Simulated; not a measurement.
# Calculations on AlHCl$_{2}$ and related structures

## 1. Relaxation

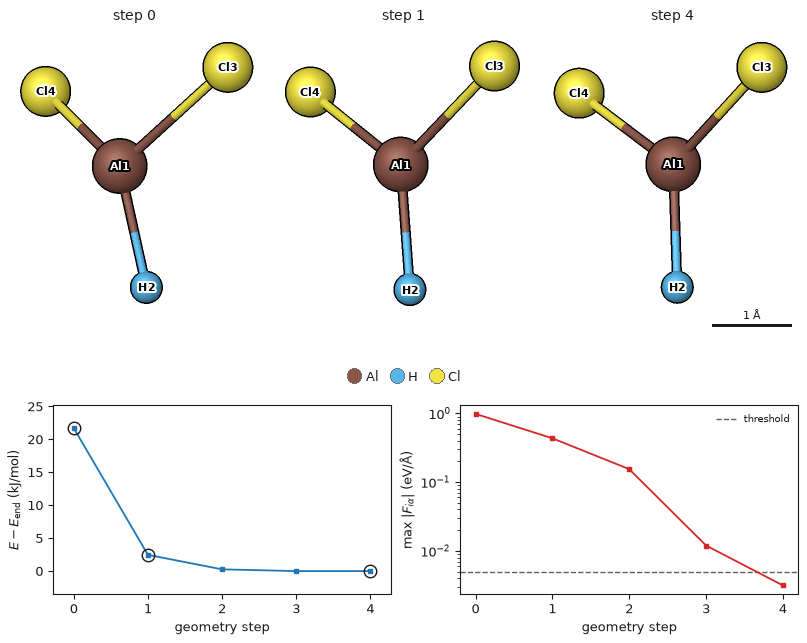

Frames of a relaxation of AlHCl$_{2}$, marked on the history of the run. A ball-and-stick model, seen from a free direction.



Theory: RKS PBE0-D4/def2-TZVP.

The input:
```yaml
crystal:
  periodic: [false, false, false]
  atoms:
    - {symbol: Al, position_ang: [-1.557487, 0.104857, -0.129895]}
    - {symbol: H, position_ang: [-2.521124, -0.826233, 0.697227]}
    - {symbol: Cl, position_ang: [-1.278040, -0.383088, -2.183466]}
    - {symbol: Cl, position_ang: [-1.468472, 2.181540, 0.281297]}
basis:
  gaussian: {orbitals: def2-TZVP}
hamiltonian: {xc: pbe0, dispersion: d4}
relax: {f_tol: 0.005, max_steps: 200}
```

Command:
```bash
dft run in.yaml --threads 8 --pin off --events-out ev --progress --plain --max-ram 19148MiB
```

Describe the path.

The largest move after the best rigid fit is that of Al1, 0.25 Å. Largest moves by element: Al 0.25 Å, H 0.10 Å, Cl 0.08 Å. Among the contacts that change: Al1–Cl3 2.129 → 2.082 Å, Al1–Cl4 2.119 → 2.082 Å, Al1–H2 1.575 → 1.563 Å. Bond angles that change, for instance: Cl3–Al1–Cl4 114.0° → 118.2°, H2–Al1–Cl3 116.8° → 120.9°. Over 4 geometry steps the energy falls by 21.7 kJ/mol. Largest force component: 0.98 eV/Å at the start, 0.0031 eV/Å at the end. From step 0 to 1: Al1 moves most (0.19 Å), energy −19.2 kJ/mol. From step 1 to 4: Al1 moves most (0.06 Å), energy −2.47 kJ/mol.

| step | E − E(0), kJ/mol | largest force component, eV/Å |
| --- | --- | --- |
| 0 | 0.00 | 0.9831 |
| 1 | -19.24 | 0.4342 |
| 2 | -21.44 | 0.1545 |
| 3 | -21.71 | 0.0120 |
| 4 | -21.71 | 0.0031 |

## 2. Relaxation

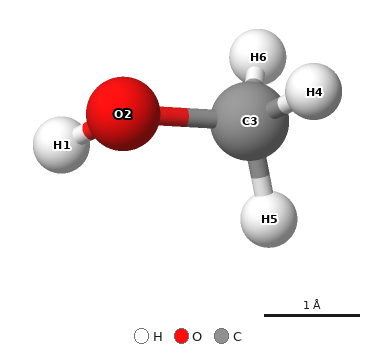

Starting structure of CH4O. A ball-and-stick model, seen from a free direction.



All numbers below come from RKS PBE0-D4/def2-TZVP.

The input:
```yaml
crystal:
  periodic: [false, false, false]
  atoms:
    - {symbol: H, position_ang: [0.219421, -1.418462, 0.675542]}
    - {symbol: O, position_ang: [0.155131, -0.460658, 0.590198]}
    - {symbol: C, position_ang: [1.396793, 0.089739, 0.100118]}
    - {symbol: H, position_ang: [1.268370, 1.169090, 0.104290]}
    - {symbol: H, position_ang: [2.199156, -0.195540, 0.778708]}
    - {symbol: H, position_ang: [1.586352, -0.261347, -0.913917]}
basis:
  gaussian: {orbitals: def2-TZVP}
hamiltonian: {xc: pbe0, dispersion: d4}
relax: {f_tol: 0.005, max_steps: 200}
```

Run as
```bash
dft run in.yaml --threads 8 --pin off --events-out ev --progress --plain --max-ram 19148MiB
```

Predict the outcome.

Over 5 geometry steps the energy falls by 0.040 eV. Largest force component: 1.2 eV/Å at the start, 0.0023 eV/Å at the end. The largest moves after the best rigid fit, 0.039 Å, are those of H1 and C3. By element the largest moves are C 0.039 Å, H 0.039 Å, O 0.023 Å. Some distances before and after: O2–C3 1.444 → 1.409 Å, C3–H5 1.089 → 1.097 Å, H1–O2 0.964 → 0.959 Å. Among the angles between lasting bonds that change: O2–C3–H5 108.8° → 112.4°, H5–C3–H6 111.6° → 108.6°, O2–C3–H6 110.0° → 112.4°. Cost: 1.8 s on 8 threads of Arm Neoverse V1, on a shared host.

The structure at the end:

```xyz
6

H     0.2228   -1.4057    0.6389
O     0.1549   -0.4493    0.6099
C     1.3694    0.0707    0.1204
H     1.2665    1.1560    0.0979
H     2.2210   -0.1773    0.7662
H     1.5905   -0.2716   -0.8983
```

## 3. Reaction

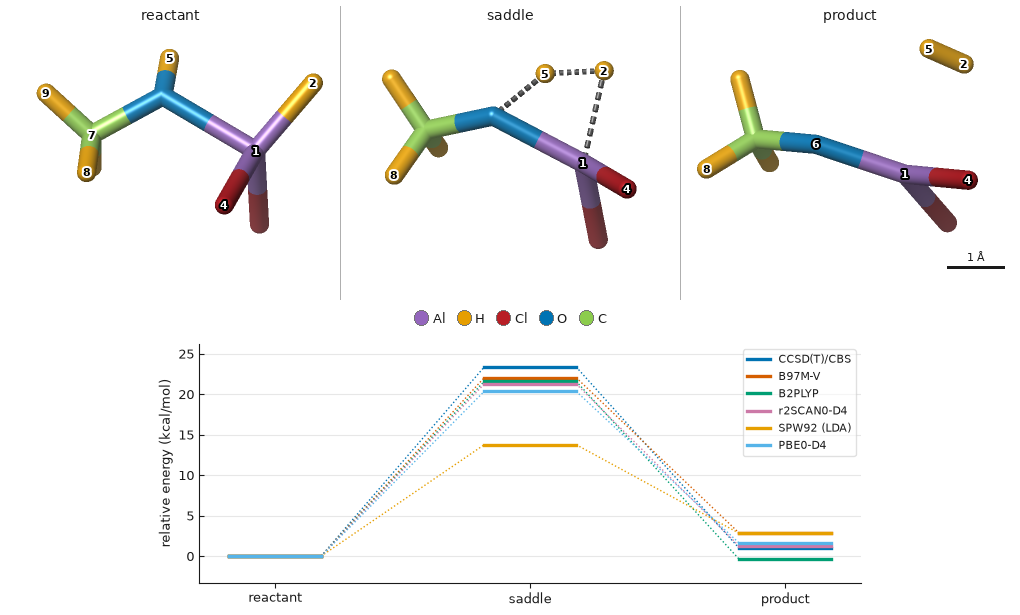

A reaction step of CH$_{5}$AlCl$_{2}$O, with its energy diagram. A stick model, seen at a tilt. Dashed sticks mark bonds that form or break.

Stationary points at PBE0-D4/def2-TZVP, single-point energies with CCSD(T)/CBS, B97M-V, B2PLYP, r2SCAN0-D4, SPW92 (LDA), PBE0-D4 (def2-TZVPP where no basis is named). The energies are electronic, without zero-point or thermal terms, and both ends are the minima reached downhill from the saddle, with any fragments still in contact. CCSD(T)/CBS stands for a frozen-core estimate: MP2 correlation extrapolated from def2-TZVPP and def2-QZVPP, CCSD(T) minus MP2 from the smaller set.

**Describe the step and its energetics.**

Counted by bonded pieces, the reactant holds CH₅AlCl₂O and the product holds CH₃AlCl₂O + H₂. From the reactant over the saddle to the product, a bond forms: H–H (2.80 → 1.05 → 0.76 Å). Bonds break: Al–H (1.57 → 1.75 → 2.33 Å), H–O (0.96 → 1.25 → 2.67 Å). Bonds that stay but change much: Al–O (1.94 → 1.80 → 1.67 Å). The saddle has one imaginary mode, 1228i cm⁻¹. With CCSD(T)/CBS the barrier is 23.4 kcal/mol from the reactant and 22.4 kcal/mol from the product, and the product lies 1.0 kcal/mol above the reactant.

```
      level  barrier from the reactant (kcal/mol)  barrier from the product (kcal/mol)  the product less the reactant (kcal/mol)
CCSD(T)/CBS                                  23.4                                 22.4                                       1.0
     B97M-V                                  22.1                                 19.2                                       2.8
     B2PLYP                                  21.6                                 22.0                                      −0.4
 r2SCAN0-D4                                  21.3                                 20.1                                       1.2
SPW92 (LDA)                                  13.8                                 11.0                                       2.8
    PBE0-D4                                  20.4                                 18.8                                       1.6
```

Against CCSD(T)/CBS, B97M-V comes closest on the barrier from the reactant (−1.3 kcal/mol) and SPW92 (LDA) misses most (−9.6 kcal/mol).
